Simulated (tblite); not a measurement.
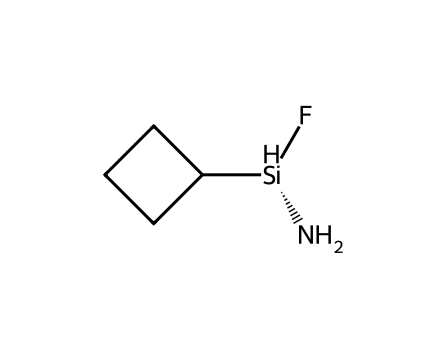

The picture comes from a calculation with tblite.

Give its SMILES.

N[Si@@H](F)C1CCC1

What is the molecular formula?

C4H10FNSi.

An optimisation with GFN2-xTB gave a structure of which point group?

C1.

Timing: the GFN2-xTB harmonic vibrations run behind this (17 atoms in its input) took 0.89 s of wall time on one thread of Arm Neoverse N1, with a peak memory of 0.18 GiB. The host was shared, so the time is rough.
